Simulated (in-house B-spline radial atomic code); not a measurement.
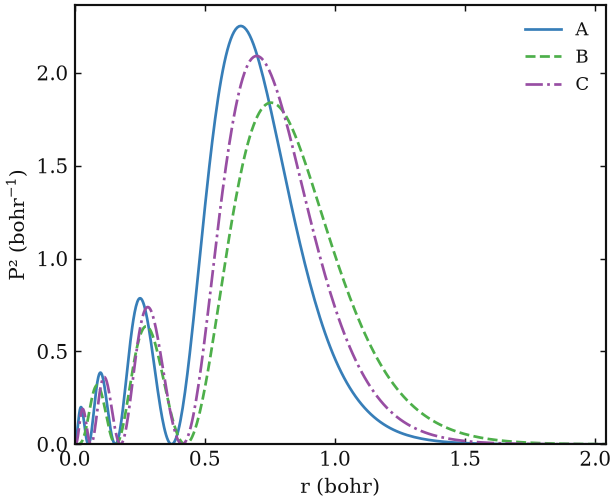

System: U²¹⁺ (Z = 92, 71 electrons), configuration [Xe] 4f14 5d3 (open shells shared over both j by 2j + 1). Level of theory: Dirac-Coulomb OLYP, spherical fractional occupations, Fermi nucleus, basis-set limit. Computed with an in-house B-spline radial code.

The plot shows the radial probability densities P² (large components) of 5p1/2, 5d5/2 and 5p3/2.

Question: Which curve belongs to which orbital?

Answer: A is 5p1/2; B is 5d5/2; C is 5p3/2. 5p1/2: outer maximum at 0.637 bohr, ⟨r⟩ = 0.660 bohr, 3 nodes, eigenvalue −676.4 eV; 5p3/2: outer maximum at 0.700 bohr, ⟨r⟩ = 0.721 bohr, 3 nodes, eigenvalue −613.2 eV; 5d5/2: outer maximum at 0.754 bohr, ⟨r⟩ = 0.785 bohr, 2 nodes, eigenvalue −503.5 eV.

Run time: the run behind this took 1.5 s on one thread (processor not recorded).
